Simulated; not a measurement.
CH$_{4}$BrSn (SMILES [CH3][SnH][Br]) (doublet)

```xyz
7

C    -2.9511    0.3545    0.3998
Br    0.6295    0.9833    1.2326
Sn   -1.6304    2.0403    0.7984
H    -3.9818    0.7129    0.2662
H    -2.6161   -0.1779   -0.5001
H    -2.8919   -0.3130    1.2729
H    -2.0471    2.7910    2.3157
```

Geometry: r2SCAN-D4/def2-SVP; core potentials replace the inner electrons of Sn.

Level of theory: isolated molecule in a Gaussian basis; Kohn-Sham density functional theory, functional PBE0.

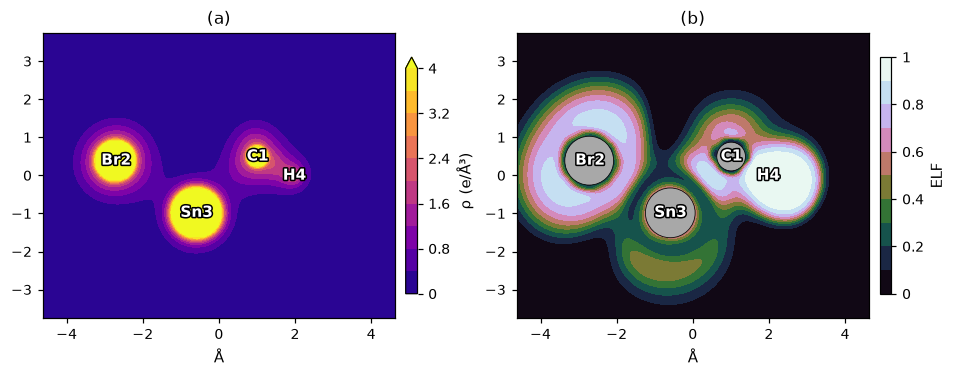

Figure 1. (a) electron density; (b) electron localisation function on the plane of atoms C1, Sn3 and Br2. Grey discs cover the atomic cores in the ELF map.

Read the bonding off the picture.

- The section cuts through C, Br, Sn and H sites.
- C–Sn (2.18 Å): the density is about 0.67 e/Å³ at the midpoint; the ELF peaks at about 0.90 in the valence shell of C, 0.7 Å from its nucleus, and drops to about 0.20 between the two atoms.
- Sn–Br (2.53 Å): ρ is about 0.49 e/Å³ halfway; the ELF peaks at about 0.75 in the valence shell of Br, 1.0 Å from its nucleus, and drops to about 0.15 between the two atoms.
- C–H (1.10 Å): the density is about 1.9 e/Å³ at the midpoint; the ELF climbs to about 1 towards the hydrogen, as it does in any bond to H (an ordinary covalent bond to hydrogen).
- The ELF also peaks beside Br2, away from the bonds: non-bonding electrons, paired or unpaired.

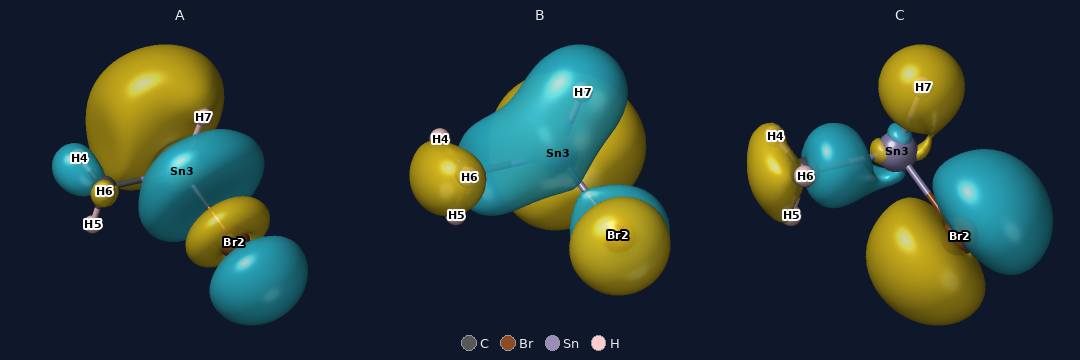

Figure 2. Three frontier orbitals at ±0.06 Å⁻³ᐟ² (yellow and cyan are the two phases), in no order.

Order the three orbitals by energy and name them. All are α orbitals.

C is the HOMO−1 (α) (−7.98 eV). Its weight (Hirshfeld) is mainly on Br2 (about 80 %) and Sn3 (about 10 %); largely a lone pair of Br2. B is the HOMO (α) (−6.37 eV). It lies mainly on Sn3 (about 60 %), Br2 (about 15 %), C1 (about 10 %) and H7 (about 10 %). A is the LUMO (α) (−0.96 eV). It lies mainly on Sn3 (about 60 %) and Br2 (about 25 %).

What is the gap between the highest occupied and lowest empty α orbitals?

5.41 eV between the orbital energies.

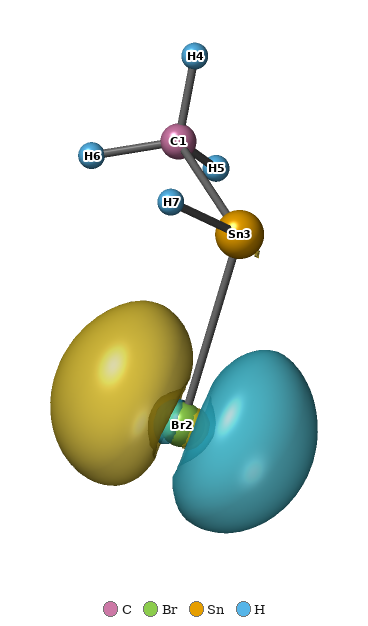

Figure 3. The HOMO−1 (β) at ±0.15 Å⁻³ᐟ² (yellow and cyan are the two phases), seen at an oblique angle.

Describe this orbital and give its energy.

Its weight (Hirshfeld) is mainly on Br2 (about 90 %); largely a lone pair of Br2. Its energy is −8.19 eV.

Time and hardware: the run behind this (7 atoms in its input) took 7.5 s on 2 threads of Intel Xeon Platinum 8488C (Sapphire Rapids). Launch command: `dft run input.yaml --threads 2 --pin off --max-ram 4350MiB --events-out events.jsonl --progress --plain --runs-dir runs`. The host was shared with other jobs. The program was a development build.
